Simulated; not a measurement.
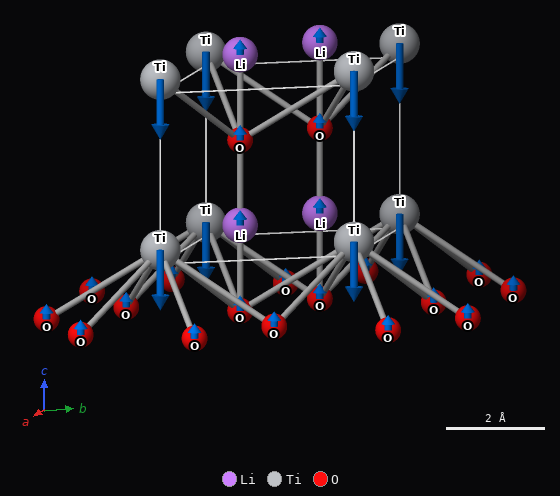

This is a relaxation of solid Li$_{2}$TiO$_{2}$ (a generated structure, set up in P6mm) (coarse preliminary run). The starting structure is drawn; blue arrows show the displacements (the part carried along by the change of the cell is left out), at their true length.

A ball-and-stick model of the cell of the calculation, seen slightly off an axis.

All numbers below come from DFT PBE, scalar-relativistic, plane waves, PAW. Settings: plane-wave cutoff 420 eV; k-point mesh 6 × 6 × 6; occupations gaussian; smearing width 0.1 eV; collinear spin; cell and atoms relaxed; force threshold 0.04 eV/Å; at most 70 steps.

### Which element moves most?

Titanium: up to 1.25 Å, against 0.32 Å for oxygen.

### Describe the change and its energy.

Over 11 accepted moves (13 points after the start) the energy falls by 1365 meV per atom. The largest force component goes from 1.2 to 0.00057 eV/Å. The pressure goes from 6.62 to 0.00 GPa. At 2 points the geometry stayed and the basis and grid were re-selected for the new cell (energy shift of 0.7 meV per atom at most each time). The largest move relative to the cell is that of the Ti atom, 1.25 Å along −c. By element the largest moves are Ti 1.25 Å, O 0.32 Å, Li 0.31 Å. Cell: a = b 4.160 → 3.909 Å (−6.0 %), c 3.541 → 3.690 Å (+4.2 %). Volume −8.0 %. Some distances before and after: O–Ti 2.834 → 2.257 Å, Li–Ti 2.417 → 2.915 Å, Li–Li 2.402 → 2.257 Å, Li–O 1.767 → 1.845 Å. The space group (tolerance 0.01 Å) goes from P6mm (No. 183) to P6/mmm (No. 191). The program noted that the starting moments weren't kept. The run may lie on a higher electronic state than the lowest, so the end point isn't shown to be the ground-state structure.

Time and hardware: the PBE cell relaxation behind this (5 atoms in its input) took 2.1 min on one thread of Intel Xeon Platinum 8488C (Sapphire Rapids), with a peak memory of 0.5 GiB. Command: `dft run input.yaml --threads 1 --pin off --max-ram 2560MiB --backend cpu --events-out ev --progress --plain --runs-dir out`. The host was shared with other jobs. The program was a development build.
